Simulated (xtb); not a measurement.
# Geometry relaxation of CH₉NSi₂ (part 1 of 5)

System: CH₉NSi₂.
Method: GFN1-xTB (xtb 6.7.1).

The geometry comes from this level: PBE0-D4/def2-TZVP.

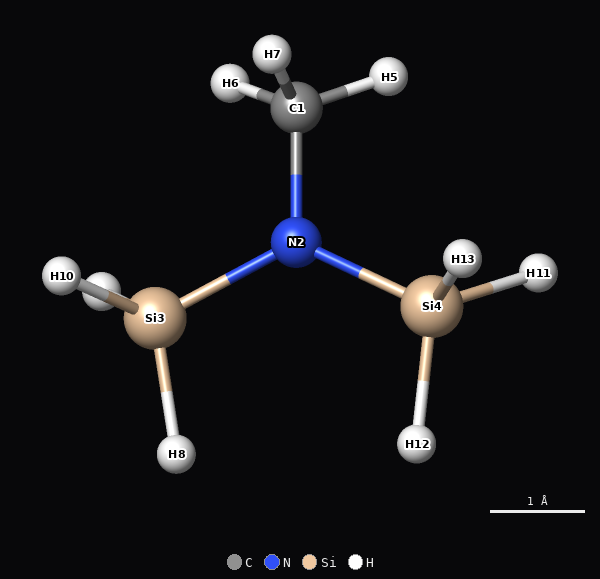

Figure 1. The structure as given in the input (ball-and-stick view, seen at a tilt; atoms are numbered from 1 in the order of the input). Bond lengths as drawn: C–H 1.09 to 1.10 Å, C–N 1.46 Å, H–Si 1.48 to 1.49 Å and N–Si 1.73 Å.

**Input (struc.xyz)**
```
13

C     -0.31110     1.25430    -0.76550
N     -0.07720     0.03120    -0.00020
Si     0.48940     0.22170     1.61820
Si    -0.18870    -1.45940    -0.86180
H     -1.07130     1.09130    -1.53600
H     -0.68150     2.05410    -0.11640
H      0.59700     1.61720    -1.26090
H      0.55050    -1.11520     2.25770
H     -0.43780     1.11580     2.36660
H      1.84030     0.85180     1.67610
H     -1.50850    -1.53860    -1.54800
H     -0.03770    -2.57550     0.10340
H      0.85700    -1.58360    -1.91840
```

Machine: 1 thread of Intel Xeon (Granite Rapids), 128 GiB of memory available, shared host.

Command:
```bash
xtb struc.xyz --gfn 1 --ohess vtight > struc.out 2> xtb.err
```

**Log**
```
* xtb version 6.7.1
   ID    Z sym.   atoms
    1    6 C      1
    2    7 N      2
    3   14 Si     3, 4
    4    1 H      5-13

           -------------------------------------------------
          |                Calculation Setup                |
           -------------------------------------------------

          program call               : xtb struc.xyz --gfn 1 --ohess vtight
          coordinate file            : struc.xyz
          omp threads                :                     1

           -------------------------------------------------
          |                 G F N 1 - x T B                 |
           -------------------------------------------------

      * Hamiltonian:
        H0-scaling (s, p, d)           1.850000    2.250000    2.000000
        zeta-weighting                 0.000000
      * Dispersion:
        s8                             2.400000
        a1                             0.630000
        a2                             5.000000
        s9                             0.000000
      * Repulsion:
        kExp                           1.500000
        rExp                           1.000000
      * Coulomb:
        alpha                          2.000000
        third order                    atomic
        anisotropic                    false
      * Halogen bond correction:
        rad-scale                      1.300000
        damping                        0.440000

          ...................................................
          :                      SETUP                      :
          :.................................................:
          :  # basis functions                  46          :
          :  # atomic orbitals                  44          :
          :  # shells                           28          :
          :  # electrons                        26          :
          :  # halogen bonds                     0          :
          :  max. iterations                   250          :
          :  Hamiltonian                  GFN1-xTB          :
          :  restarted?                      false          :
          :  GBSA solvation                  false          :
          :  PC potential                    false          :
          :  electronic temp.          300.0000000     K    :
          :  accuracy                    1.0000000          :
          :  -> integral cutoff          0.2500000E+02      :
          :  -> integral neglect         0.1000000E-07      :
          :  -> SCF convergence          0.1000000E-05 Eh   :
          :  -> wf. convergence          0.2000000E-04 e    :
          :  Broyden damping             0.4000000          :
          :  net charge                          0          :
          :  unpaired electrons                  0          :
          ...................................................

 iter      E             dE          RMSdq      gap      omega  full diag
   1    -14.0114479 -0.140114E+02  0.633E+00    5.37       0.0  T
   2    -14.0513679 -0.399199E-01  0.375E+00    5.93       1.0  T
   3    -14.0501562  0.121166E-02  0.838E-01    5.53       1.0  T
   4    -14.0545219 -0.436570E-02  0.242E-01    5.82       1.0  T
   5    -14.0547068 -0.184912E-03  0.230E-02    5.78       1.2  T
   6    -14.0547099 -0.312922E-05  0.900E-03    5.77       3.1  T
   7    -14.0547104 -0.433933E-06  0.378E-04    5.77      73.4  T
   8    -14.0547104 -0.935444E-09  0.640E-05    5.77     433.6  T
   9    -14.0547104 -0.432543E-11  0.216E-05    5.77    1284.3  T

   *** convergence criteria satisfied after 9 iterations ***

         #    Occupation            Energy/Eh            Energy/eV
      -------------------------------------------------------------
         1        2.0000           -0.7395479             -20.1241
       ...           ...                  ...                  ...
         7        2.0000           -0.5084289             -13.8351
         8        2.0000           -0.4631954             -12.6042
         9        2.0000           -0.4619844             -12.5712
        10        2.0000           -0.4594172             -12.5014
        11        2.0000           -0.4534562             -12.3392
        12        2.0000           -0.4448745             -12.1057
        13        2.0000           -0.4107207             -11.1763 (HOMO)
        14                         -0.1985604              -5.4031 (LUMO)
        15                         -0.1777424              -4.8366
        16                         -0.1751742              -4.7667
        17                         -0.1575239              -4.2864
        18                         -0.1520929              -4.1387
       ...                                ...                  ...
        44                          1.5779990              42.9395
      -------------------------------------------------------------
                  HL-Gap            0.2121603 Eh            5.7732 eV
             Fermi-level           -0.3046406 Eh           -8.2897 eV

 SCC (total)                   0 d,  0 h,  0 min,  0.009 sec
 SCC setup                      ...        0 min,  0.000 sec (  0.709%)
 Dispersion                     ...        0 min,  0.000 sec (  0.341%)
 classical contributions        ...        0 min,  0.000 sec (  0.156%)
 integral evaluation            ...        0 min,  0.002 sec ( 25.601%)
 iterations                     ...        0 min,  0.002 sec ( 22.728%)
 molecular gradient             ...        0 min,  0.004 sec ( 49.343%)
 printout                       ...        0 min,  0.000 sec (  1.066%)

         :::::::::::::::::::::::::::::::::::::::::::::::::::::
         ::                     SUMMARY                     ::
         :::::::::::::::::::::::::::::::::::::::::::::::::::::
         :: total energy             -13.927932973108 Eh    ::
         :: gradient norm              0.055883892419 Eh/a0 ::
         :: HOMO-LUMO gap              5.773176186372 eV    ::
         ::.................................................::
         :: SCC energy               -14.054710378988 Eh    ::
         :: -> electrostatic           0.019517469551 Eh    ::
         :: repulsion energy           0.131544529493 Eh    ::
         :: dispersion energy         -0.004767123613 Eh    ::
         :: halogen bond corr.         0.000000000000 Eh    ::
         :: add. restraining           0.000000000000 Eh    ::
         :: total charge              -0.000000000000 e     ::
         :::::::::::::::::::::::::::::::::::::::::::::::::::::

      -----------------------------------------------------------
     |                   =====================                   |
     |                        A N C O P T                        |
     |                   =====================                   |
     |               Approximate Normal Coordinate               |
     |                Rational Function Optimizer                |
      -----------------------------------------------------------
      -----------------------------------------------------------
     |                   =====================                   |
     |                        A N C O P T                        |
     |                   =====================                   |
     |               Approximate Normal Coordinate               |
     |                Rational Function Optimizer                |
      -----------------------------------------------------------

          ...................................................
          :                      SETUP                      :
          :.................................................:
          :   optimization level         verytight          :
          :   max. optcycles                   260          :
          :   ANC micro-cycles                  20          :
          :   degrees of freedom                33          :
          :.................................................:
          :   RF solver                   davidson          :
          :   write xtbopt.log                true          :
          :   linear?                        false          :
          :   energy convergence         0.1000000E-06 Eh   :
          :   grad. convergence          0.2000000E-03 Eh/α :
          :   maxmium RF displ.          1.0000000          :
          :   Hlow (freq-cutoff)         0.1000000E-01      :
          :   Hmax (freq-cutoff)         5.0000000          :
          :   S6 in model hess.         20.0000000          :
          ...................................................

generating ANC from exact Hessian ...
Using Lindh-Hessian (1995)
 Shifting diagonal of input Hessian by    8.2943893885149347E-003
 Lowest  eigenvalues of input Hessian
    0.000000    0.000000    0.000000    0.000000    0.000000    0.000000
    0.010000    0.010718    0.015617    0.016009    0.016837    0.019118
    0.025067    0.025443    0.025945    0.028383    0.028907    0.035867
 Highest eigenvalues
    0.605432    0.819796    1.098314    1.109142    1.428868    1.514429

........................................................................
.............................. CYCLE    1 ..............................
........................................................................

 iter      E             dE          RMSdq      gap      omega  full diag
   1    -14.0547104 -0.140547E+02  0.121E-05    5.77       0.0  T
   2    -14.0547104 -0.116529E-11  0.195E-06    5.77   14206.2  T
   3    -14.0547104 -0.728306E-13  0.932E-07    5.77   29744.3  T
     SCC iter.                  ...        0 min,  0.001 sec
     gradient                   ...        0 min,  0.004 sec
 * total energy  :   -13.9279330 Eh     change       -0.3936407E-11 Eh
   gradient norm :     0.0558840 Eh/α   predicted     0.0000000E+00 (-100.00%)
   displ. norm   :     0.1277718 α      lambda       -0.5610194E-02
   maximum displ.:     0.0673952 α      in ANC's #24, #22, #29, ...

........................................................................
.............................. CYCLE    2 ..............................
........................................................................

 iter      E             dE          RMSdq      gap      omega  full diag
   1    -14.0632937 -0.140633E+02  0.998E-02    5.73       0.0  T
   2    -14.0633337 -0.399815E-04  0.512E-02    5.70       1.0  T
   3    -14.0633362 -0.246900E-05  0.141E-02    5.71       2.0  T
   4    -14.0633369 -0.698090E-06  0.332E-03    5.71       8.4  T
   5    -14.0633369 -0.819214E-08  0.113E-03    5.71      24.5  T
   6    -14.0633369 -0.623865E-09  0.127E-04    5.71     218.1  T
   7    -14.0633369 -0.375575E-10  0.243E-05    5.71    1143.2  T
     SCC iter.                  ...        0 min,  0.001 sec
     gradient                   ...        0 min,  0.004 sec
 * total energy  :   -13.9318310 Eh     change       -0.3898067E-02 Eh
   gradient norm :     0.0238703 Eh/α   predicted    -0.2850890E-02 ( -26.86%)
   displ. norm   :     0.1042365 α      lambda       -0.1568014E-02
   maximum displ.:     0.0662202 α      in ANC's #3, #24, #29, ...

........................................................................
.............................. CYCLE    3 ..............................
........................................................................

 iter      E             dE          RMSdq      gap      omega  full diag
   1    -14.0673142 -0.140673E+02  0.614E-02    5.67       0.0  T
   2    -14.0673374 -0.232042E-04  0.319E-02    5.64       1.0  T
   3    -14.0673387 -0.136064E-05  0.114E-02    5.65       2.4  T
   4    -14.0673389 -0.200919E-06  0.252E-03    5.65      11.0  T
   5    -14.0673389 -0.485342E-08  0.787E-04    5.65      35.2  T
   6    -14.0673389 -0.306031E-09  0.673E-05    5.65     411.9  T
   7    -14.0673389 -0.110365E-10  0.131E-05    5.65    2119.0  T
     SCC iter.                  ...        0 min,  0.001 sec
     gradient                   ...        0 min,  0.004 sec
 * total energy  :   -13.9326603 Eh     change       -0.8293006E-03 Eh
   gradient norm :     0.0047829 Eh/α   predicted    -0.7925247E-03 (  -4.43%)
   displ. norm   :     0.0692097 α      lambda       -0.1239922E-03
   maximum displ.:     0.0534686 α      in ANC's #3, #2, #20, ...

........................................................................
.............................. CYCLE    4 ..............................
........................................................................

 iter      E             dE          RMSdq      gap      omega  full diag
   1    -14.0664171 -0.140664E+02  0.108E-02    5.64       0.0  T
   2    -14.0664178 -0.703708E-06  0.490E-03    5.64       5.7  T
   3    -14.0664179 -0.342520E-07  0.231E-03    5.64      12.0  T
   4    -14.0664179 -0.433162E-08  0.677E-04    5.64      41.0  T
   5    -14.0664179 -0.439789E-09  0.178E-04    5.64     156.1  T
   6    -14.0664179 -0.220179E-10  0.221E-05    5.64    1253.1  T
     SCC iter.                  ...        0 min,  0.001 sec
     gradient                   ...        0 min,  0.004 sec
 * total energy  :   -13.9327570 Eh     change       -0.9661578E-04 Eh
   gradient norm :     0.0028277 Eh/α   predicted    -0.6229322E-04 ( -35.52%)
   displ. norm   :     0.1456020 α      lambda       -0.1478152E-03
   maximum displ.:     0.1056314 α      in ANC's #3, #2, #15, ...

........................................................................
.............................. CYCLE    5 ..............................
........................................................................

 iter      E             dE          RMSdq      gap      omega  full diag
   1    -14.0649455 -0.140649E+02  0.147E-02    5.63       0.0  T
   2    -14.0649463 -0.749793E-06  0.701E-03    5.62       4.0  T
   3    -14.0649463 -0.472977E-07  0.230E-03    5.62      12.1  T
   4    -14.0649463 -0.559947E-08  0.900E-04    5.62      30.8  T
   5    -14.0649463 -0.827681E-09  0.254E-04    5.62     109.3  T
   6    -14.0649463 -0.335714E-10  0.323E-05    5.62     859.3  T
   7    -14.0649463 -0.237321E-11  0.344E-06    5.62    8052.9  T
     SCC iter.                  ...        0 min,  0.001 sec
     gradient                   ...        0 min,  0.004 sec
 * total energy  :   -13.9328485 Eh     change       -0.9158039E-04 Eh
   gradient norm :     0.0032251 Eh/α   predicted    -0.7547501E-04 ( -17.59%)
   displ. norm   :     0.0881006 α      lambda       -0.4834354E-04
   maximum displ.:     0.0648671 α      in ANC's #2, #3, #4, ...

........................................................................
.............................. CYCLE    6 ..............................
........................................................................

 iter      E             dE          RMSdq      gap      omega  full diag
   1    -14.0647523 -0.140648E+02  0.330E-03    5.62       0.0  T
   2    -14.0647524 -0.973066E-07  0.152E-03    5.62      18.3  T
   3    -14.0647524 -0.625183E-08  0.567E-04    5.62      48.9  T
   4    -14.0647524 -0.847427E-09  0.183E-04    5.62     151.9  T
   5    -14.0647524 -0.817124E-11  0.846E-05    5.62     328.0  T
     SCC iter.                  ...        0 min,  0.001 sec
     gradient                   ...        0 min,  0.004 sec
 * total energy  :   -13.9328890 Eh     change       -0.4045531E-04 Eh
   gradient norm :     0.0030800 Eh/α   predicted    -0.2435805E-04 ( -39.79%)
   displ. norm   :     0.1276713 α      lambda       -0.7736600E-04
   maximum displ.:     0.0992761 α      in ANC's #2, #3, #4, ...

........................................................................
.............................. CYCLE    7 ..............................
........................................................................

 iter      E             dE          RMSdq      gap      omega  full diag
   1    -14.0651751 -0.140652E+02  0.616E-03    5.63       0.0  T
   2    -14.0651755 -0.420275E-06  0.266E-03    5.63      10.4  T
   3    -14.0651755 -0.222737E-07  0.135E-03    5.63      20.5  T
   4    -14.0651755 -0.188757E-08  0.274E-04    5.63     101.1  T
   5    -14.0651755 -0.769642E-10  0.713E-05    5.63     388.9  T
   6    -14.0651755 -0.177867E-10  0.240E-05    5.63    1156.0  T
     SCC iter.                  ...        0 min,  0.001 sec
     gradient                   ...        0 min,  0.004 sec
 * total energy  :   -13.9329486 Eh     change       -0.5959054E-04 Eh
   gradient norm :     0.0015471 Eh/α   predicted    -0.3931442E-04 ( -34.03%)
   displ. norm   :     0.1759548 α      lambda       -0.4830442E-04
   maximum displ.:     0.1510112 α      in ANC's #2, #3, #4, ...
```

Time and hardware: the xtb run behind this (13 atoms in its input) needed 0.88 s on one thread of Intel Xeon 6975P-C (Granite Rapids). The machine was shared with other jobs.
